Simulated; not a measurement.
# Ag2HgPb4 (element-swapped structure): how the settings move a single-point run

Question: which choices in the input matter for Ag2HgPb4 (element-swapped structure)?

Program: an electronic-structure code. Level of theory: reference: DFT PBE, plane waves, PAW, scalar-relativistic, no spin polarisation. These are calculated values, not measurements.

### 1 Starting point

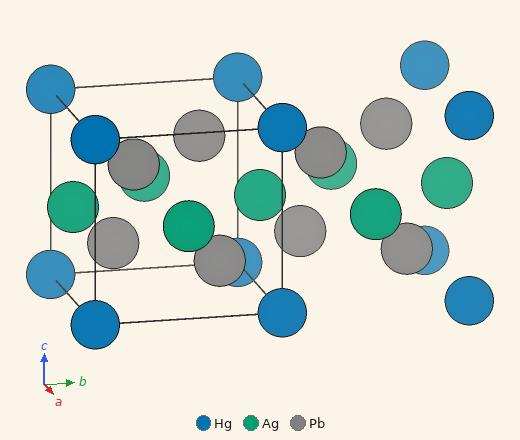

Start, viewed slightly off an axis; mercury blue, silver teal, lead grey. 1×2×1 cells are drawn. Atoms on the faces are drawn again on the opposite ones.

As a file:

```
CELL_PARAMETERS angstrom
5.81263 0.00000 0.00000
0.00000 5.81263 0.00000
0.00000 0.00000 5.81263
ATOMIC_POSITIONS crystal
Hg 0.00000 0.00000 0.00000
Ag 0.00000 0.50000 0.50000
Ag 0.50000 0.00000 0.50000
Pb 0.27000 0.27000 0.22500
Pb 0.27000 0.73000 0.77500
Pb 0.73000 0.73000 0.22500
Pb 0.73000 0.27000 0.77500
```

### 2 Baseline

Input file input.yaml:

```yaml
crystal:
  lattice:
    - [5.812628, 0.0, 0.0]
    - [0.0, 5.812628, 0.0]
    - [0.0, 0.0, 5.812628]
  atoms:
    - { symbol: Hg, position: [0.0, 0.0, 0.0] }
    - { symbol: Ag, position: [0.0, 0.5, 0.5] }
    - { symbol: Ag, position: [0.5, 0.0, 0.5] }
    - { symbol: Pb, position: [0.27, 0.27, 0.225] }
    - { symbol: Pb, position: [0.27, 0.73, 0.775] }
    - { symbol: Pb, position: [0.73, 0.73, 0.225] }
    - { symbol: Pb, position: [0.73, 0.27, 0.775] }
  symmetry: { tolerance: 0.0003 }
kpoints:
  mp_grid: { grid: [3, 3, 3], shift: [0, 0, 0] }
magnetization:
  spin_polarized: false
scf:
  occupations: { method: fermi_dirac }
hamiltonian:
  pseudopotentials: { kind: paw }
  xc: pbe
basis:
  ecutwfc: 420
output:
  forces: true
  stress: true
  eigenvalues: true
```

Command:

```console
> dft run input.yaml --threads 1 --pin off --max-ram 2560MiB --backend cpu --events-out ev --progress --plain --runs-dir out
```

Output, cut to the lines that bear on the results:

```text
Warning: RAYON_NUM_THREADS=1 ignored (pool sized by the plan → 1); use --threads N
[...]
Pseudopotentials: kind: paw
Pseudopotential: Hg, paw, valence charge 20, recommended cutoff 420 eV (normal), Hg.paw
Pseudopotential: Ag, paw, valence charge 19, recommended cutoff 420 eV (normal), Ag.paw
Pseudopotential: Pb, paw, valence charge 14, recommended cutoff 420 eV (normal), Pb.paw
Functional definition: PBE
[...]
Crystal: 7 atoms, lattice volume = 196.389 Å³
Basis set: ecut = 420 eV, 3887 PW (Γ), exchange–correlation on 80×80×80 points (8 copies of the dense FFT grid, shifted against one another)
Bands: 69, of which v1, the nominal top of the filled ones, is band 57 counted from 1 (56 counted from 0)
Symmetry: 8 space group operations
Space group: P-42m (ITA 111), of the structure as read, at distance tolerance 1.7e-3 Å
k-points: 6 of 27 (time reversal used)
[...]
SCF iter   1: F=—  HF=-76614.720962 eV  |F-HF|=—  |Δ(HF+E_count)|=         —  Δρ=1.59e-3  dr2=7.85e-3  ethr=1.77e-3  ⟨swp⟩=8.2  Hψ=1743  notcnv=0  defer=11
[...]
SCF iter   8: F=-76614.726096 eV  HF=-76614.726096 eV  |F-HF|=9.91e-9  |Δ(HF+E_count)|=   8.59e-9  Δρ=2.60e-6  dr2=1.53e-8  ethr=8.77e-11  ⟨swp⟩=13.3  Hψ=2010  notcnv=0
[...]
SCF converged after 8 iterations
Free energy (F): -76614.726096 eV
[...]
E sigma→0 (E₀):  -76614.661466 eV
Entropy (-TS):   -0.129259 eV (-18.466 meV/atom)
Fermi energy:    11.193452 eV
[...]
--- Forces (eV/Å), atoms counted from 1 ---
  atom   1  Hg    -0.00000000     0.00000000     0.00000000
  atom   2  Ag     0.00000000     0.00000000     0.00000000
  atom   3  Ag    -0.00000000     0.00000000     0.00000000
  atom   4  Pb     1.91805027     1.91805027    -0.39555685
  atom   5  Pb     1.91805027    -1.91805027     0.39555685
  atom   6  Pb    -1.91805027    -1.91805027    -0.39555685
  atom   7  Pb    -1.91805027     1.91805027     0.39555685
[...]
--- Stress (GPa, compression-positive) ---
       15.152620       0.000000       0.000000
        0.000000      15.152620       0.000000
        0.000000       0.000000      14.720923
  P = ⅓ Tr σ = 15.0087 GPa (150.087 kbar)
--- Band table (eV; the first three rows and the last of 6) ---
[...]
```

Wall time 4.4 s (1 thread of an x86-64 CPU, shared host); peak memory 0.49 GiB.

### 3 Variant: hubbard.sites [{species: Ag, l: d, u_eff: 2.0}], hubbard.double_counting fll, accuracy medium

input.yaml, as its differences from that of step 2:

```diff
@@ -23,2 +23,3 @@
   xc: pbe
+  hubbard: { sites: [{ species: Ag, l: d, u_eff: 2.0 }], double_counting: fll }
 basis:
@@ -29 +30,2 @@
   eigenvalues: true
+accuracy: medium
```

Command:

```console
> dft run input.yaml --threads 1 --pin off --max-ram 2560MiB --backend cpu --events-out ev --progress --plain --runs-dir out
```

Output, cut to the lines that bear on the results:

```text
Warning: RAYON_NUM_THREADS=1 ignored (pool sized by the plan → 1); use --threads N
Hg: projections on atomic orbitals take those of the free atom [Kr 4d10 4f14] 5s2 5p6 5d10 6s2, of charge +0.00 (hamiltonian.pseudopotentials.projection_atoms); the dataset's partial waves leave at most 1.0e-4 of an orbital's norm unspanned inside its sphere
Ag: projections on atomic orbitals take those of the free atom [Ar 3d10] 4s2 4p6 4d10 5s1, of charge +0.00 (hamiltonian.pseudopotentials.projection_atoms); the dataset's partial waves leave at most 1.2e-5 of an orbital's norm unspanned inside its sphere
Pb: projections on atomic orbitals take those of the free atom [Xe 4f14] 5d10 6s2 6p2, of charge +0.00 (hamiltonian.pseudopotentials.projection_atoms); the dataset's partial waves leave at most 2.1e-5 of an orbital's norm unspanned inside its sphere
[...]
[... 1 set-up line as earlier in the session ...]
[...]
SCF converged after 10 iterations
Free energy (F): -76614.310115 eV
[...]
E sigma→0 (E₀):  -76614.245741 eV
Entropy (-TS):   -0.128748 eV (-18.393 meV/atom)
Fermi energy:    11.165776 eV
[...]
--- Forces (eV/Å), atoms counted from 1 ---
  atom   1  Hg    -0.00000000     0.00000000     0.00000000
  atom   2  Ag     0.00000000     0.00000000     0.00000000
  atom   3  Ag    -0.00000000     0.00000000     0.00000000
  atom   4  Pb     1.92194845     1.92194845    -0.47692534
  atom   5  Pb     1.92194845    -1.92194845     0.47692534
  atom   6  Pb    -1.92194845    -1.92194845    -0.47692534
  atom   7  Pb    -1.92194845     1.92194845     0.47692534
[...]
--- Stress (GPa, compression-positive) ---
       15.371783       0.000000       0.000000
        0.000000      15.371783       0.000000
        0.000000       0.000000      14.978725
  P = ⅓ Tr σ = 15.2408 GPa (152.408 kbar)
--- Band table (eV; the first three rows and the last of 6) ---
[...]
Occupation matrices written to <dir>
```

It took 7.3 s on 1 thread of an x86-64 CPU, shared host; peak memory 0.53 GiB.

Changing the Hubbard U moves the energy by +59.4 meV/atom. The U term adds an energy of its own, so the shift says nothing about which run is better. Cost: 10 SCF cycles against 8, 7.3 s against 4.4 s.

### 4 Changed: lower_state_search light, dr2_threshold 1.0e-06, ecutrho_ratio 9

input.yaml, as its differences from that of step 2:

```diff
@@ -20,2 +20,4 @@
   occupations: { method: fermi_dirac }
+  lower_state_search: light
+  convergence: { dr2_threshold: 1.0e-06 }
 hamiltonian:
@@ -25,2 +27,3 @@
   ecutwfc: 420
+  ecutrho_ratio: 9
 output:
```

Command:

```console
> dft run input.yaml --threads 1 --pin off --max-ram 2560MiB --backend cpu --events-out ev --progress --plain --runs-dir out
```

Output, cut to the lines that bear on the results:

```text
Warning: scf.convergence.dr2_threshold = 1e-6 eV is looser than this run's default, which is 1e-7 eV or tighter. The error in the forces grows as the threshold's square root, so leave the key out unless less accurate forces are enough
Warning: output.stress: scf.convergence.dr2_threshold = 1e-6 eV is looser than the 7e-10 eV advised for a printed stress (1e-10 eV for each atom of the cell: 7). What an SCF threshold leaves in a stress goes as its square root, and in the free energy as the threshold itself, and one [...]
Warning: RAYON_NUM_THREADS=1 ignored (pool sized by the plan → 1); use --threads N
[...]
[... 5 set-up lines as earlier in the session ...]
[...]
Crystal: 7 atoms, lattice volume = 196.389 Å³
Basis set: ecut = 420 eV, 3887 PW (Γ), exchange–correlation on 120×120×120 points (8 copies of the dense FFT grid, shifted against one another)
[...]
[... 1 set-up line as earlier in the session ...]
k-points: 6 of 27 (time reversal used)
[...]
SCF iter   1: F=—  HF=-76614.721111 eV  |F-HF|=—  |Δ(HF+E_count)|=         —  Δρ=1.59e-3  dr2=7.85e-3  ethr=1.77e-3  ⟨swp⟩=8.2  Hψ=1743  notcnv=0  defer=11
[...]
SCF iter   7: F=-76614.726071 eV  HF=-76614.726071 eV  |F-HF|=1.06e-7  |Δ(HF+E_count)|=   8.66e-8  Δρ=7.13e-6  dr2=1.98e-7  ethr=8.77e-10  ⟨swp⟩=13.0  Hψ=1943  notcnv=0
[...]
SCF converged after 7 iterations
Free energy (F): -76614.726071 eV
[...]
E sigma→0 (E₀):  -76614.661442 eV
Entropy (-TS):   -0.129258 eV (-18.465 meV/atom)
Fermi energy:    11.193480 eV
[...]
--- Forces (eV/Å), atoms counted from 1 ---
  atom   1  Hg    -0.00000000     0.00000000     0.00000000
  atom   2  Ag     0.00000000     0.00000000     0.00000000
  atom   3  Ag    -0.00000000     0.00000000     0.00000000
  atom   4  Pb     1.91801029     1.91801029    -0.39556326
  atom   5  Pb     1.91801029    -1.91801029     0.39556326
  atom   6  Pb    -1.91801029    -1.91801029    -0.39556326
  atom   7  Pb    -1.91801029     1.91801029     0.39556326
[...]
--- Stress (GPa, compression-positive) ---
       15.152305       0.000000       0.000000
        0.000000      15.152305       0.000000
        0.000000       0.000000      14.720672
  P = ⅓ Tr σ = 15.0084 GPa (150.084 kbar)
--- Band table (eV; the first three rows and the last of 6) ---
[...]
```

Run time: 5.2 s. Hardware: 1 thread of an x86-64 CPU, shared host; peak memory 0.66 GiB.

Changing the search for lower states, convergence setting and numerical grids leaves the energy as it was (0.0 meV/atom).

### 5 Variant: xc_grid 1

input.yaml, as its differences from that of step 2:

```diff
@@ -25,2 +25,3 @@
   ecutwfc: 420
+  xc_grid: 1
 output:
```

Command:

```console
> dft run input.yaml --threads 1 --pin off --max-ram 2560MiB --backend cpu --events-out ev --progress --plain --runs-dir out
```

Output, cut to the lines that bear on the results:

```text
Warning: RAYON_NUM_THREADS=1 ignored (pool sized by the plan → 1); use --threads N
[...]
[... 5 set-up lines as earlier in the session ...]
[...]
Crystal: 7 atoms, lattice volume = 196.389 Å³
Basis set: ecut = 420 eV, 3887 PW (Γ)
Bands: 69, of which v1, the nominal top of the filled ones, is band 57 counted from 1 (56 counted from 0)
[... 2 set-up lines as earlier in the session ...]
k-points: 6 of 27 (time reversal used)
[...]
SCF iter   1: F=—  HF=-76614.720934 eV  |F-HF|=—  |Δ(HF+E_count)|=         —  Δρ=1.59e-3  dr2=7.85e-3  ethr=1.77e-3  ⟨swp⟩=8.2  Hψ=1743  notcnv=0  defer=11
[...]
SCF iter   8: F=-76614.726104 eV  HF=-76614.726104 eV  |F-HF|=9.91e-9  |Δ(HF+E_count)|=   8.79e-9  Δρ=2.60e-6  dr2=1.54e-8  ethr=8.77e-11  ⟨swp⟩=13.2  Hψ=2011  notcnv=0
[...]
SCF converged after 8 iterations
Free energy (F): -76614.726104 eV
[...]
E sigma→0 (E₀):  -76614.661475 eV
Entropy (-TS):   -0.129259 eV (-18.466 meV/atom)
Fermi energy:    11.193454 eV
[...]
--- Forces (eV/Å), atoms counted from 1 ---
  atom   1  Hg    -0.00000000     0.00000000     0.00000000
  atom   2  Ag     0.00000000     0.00000000     0.00000000
  atom   3  Ag    -0.00000000     0.00000000     0.00000000
  atom   4  Pb     1.91803952     1.91803952    -0.39555412
  atom   5  Pb     1.91803952    -1.91803952     0.39555412
  atom   6  Pb    -1.91803952    -1.91803952    -0.39555412
  atom   7  Pb    -1.91803952     1.91803952     0.39555412
[...]
--- Stress (GPa, compression-positive) ---
       15.152650       0.000000       0.000000
        0.000000      15.152650       0.000000
        0.000000       0.000000      14.720968
  P = ⅓ Tr σ = 15.0088 GPa (150.088 kbar)
--- Band table (eV; the first three rows and the last of 6) ---
[...]
```

Run time: 4.5 s. Hardware: 1 thread of an x86-64 CPU, shared host; peak memory 0.49 GiB.

Changing the numerical grids hardly moves the energy: 0.0 meV/atom.

### 6 Changing settings: n_extra_bands 16

input.yaml, as its differences from that of step 2:

```diff
@@ -20,2 +20,3 @@
   occupations: { method: fermi_dirac }
+  n_extra_bands: 16
 hamiltonian:
```

Command:

```console
> dft run input.yaml --threads 1 --pin off --max-ram 2560MiB --backend cpu --events-out ev --progress --plain --runs-dir out
```

Output, cut to the lines that bear on the results:

```text
Warning: RAYON_NUM_THREADS=1 ignored (pool sized by the plan → 1); use --threads N
scf.n_extra_bands = 16 over 57 filled bands (N_el = 114.0): the run solves 73 bands
[...]
[... 5 set-up lines as earlier in the session ...]
[...]
Crystal: 7 atoms, lattice volume = 196.389 Å³
Basis set: ecut = 420 eV, 3887 PW (Γ), exchange–correlation on 80×80×80 points (8 copies of the dense FFT grid, shifted against one another)
Bands: 73, of which v1, the nominal top of the filled ones, is band 57 counted from 1 (56 counted from 0)
[... 2 set-up lines as earlier in the session ...]
[...]
SCF iter   8: F=-76614.726096 eV  HF=-76614.726096 eV  |F-HF|=8.66e-9  |Δ(HF+E_count)|=   8.96e-9  Δρ=2.50e-6  dr2=1.38e-8  ethr=8.77e-11  ⟨swp⟩=15.5  Hψ=2351  notcnv=0
[...]
SCF converged after 8 iterations
Free energy (F): -76614.726096 eV
[...]
E sigma→0 (E₀):  -76614.661466 eV
Entropy (-TS):   -0.129259 eV (-18.466 meV/atom)
Fermi energy:    11.193452 eV
[...]
--- Forces (eV/Å), atoms counted from 1 ---
  atom   1  Hg    -0.00000000     0.00000000     0.00000000
  atom   2  Ag     0.00000000     0.00000000     0.00000000
  atom   3  Ag    -0.00000000     0.00000000     0.00000000
  atom   4  Pb     1.91805076     1.91805076    -0.39555585
  atom   5  Pb     1.91805076    -1.91805076     0.39555585
  atom   6  Pb    -1.91805076    -1.91805076    -0.39555585
  atom   7  Pb    -1.91805076     1.91805076     0.39555585
[...]
--- Stress (GPa, compression-positive) ---
       15.152622       0.000000       0.000000
        0.000000      15.152622       0.000000
        0.000000       0.000000      14.720921
  P = ⅓ Tr σ = 15.0087 GPa (150.087 kbar)
--- Band table (eV; the first three rows and the last of 6) ---
[...]
```

Run time: 4.6 s. Hardware: 1 thread of an x86-64 CPU, shared host; peak memory 0.49 GiB.

Energy and cycle count are those of the reference, so the change (band count) left the result and the number of cycles as they were.

### 7 Comparison

| run | ending | energy change | pressure (GPa) | gap (eV) | force (eV/Å) | cycles | time |
| --- | --- | --- | --- | --- | --- | --- | --- |
| reference | converged | 0 | 15.0 | 0.00 | 2.74 | 8 | 4.4 s |
| 1: hubbard.sites [{species: Ag, l: d, u_eff: 2.0}], hubbard.double_counting fll, accuracy medium | converged | +59.4 meV/atom (U changed: no physical gain or loss) | 15.2 | 0.00 | 2.76 | 10 | 7.3 s |
| 2: lower_state_search light, dr2_threshold 1.0e-06, ecutrho_ratio 9 | converged | 0.0 meV/atom | 15.0 | 0.00 | 2.74 | 7 | 5.2 s |
| 3: xc_grid 1 | converged | 0.0 meV/atom | 15.0 | 0.00 | 2.74 | 8 | 4.5 s |
| 4: n_extra_bands 16 | converged | 0.0 meV/atom | 15.0 | 0.00 | 2.74 | 8 | 4.6 s |

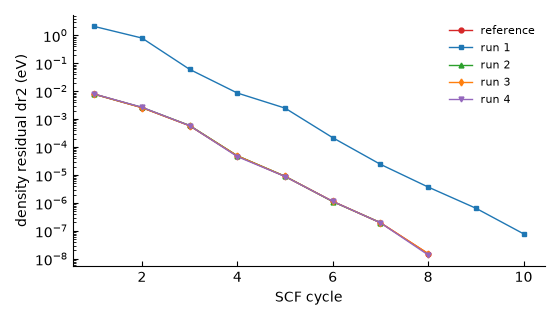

Residual by cycle in the longest SCF loop of each run; runs are numbered as in the table.

**Reading.** Of the converged runs whose energies compare with the reference's, none moves it noticeably. A changed U is a change of model: its shifts are not errors of convergence. The structure is not at rest: the sound run finds 15 GPa, so these are no properties of the relaxed crystal. 

The reference has limits of its own: its mesh is coarse for a cell with so small a gap or none; the structure is made up and not relaxed.
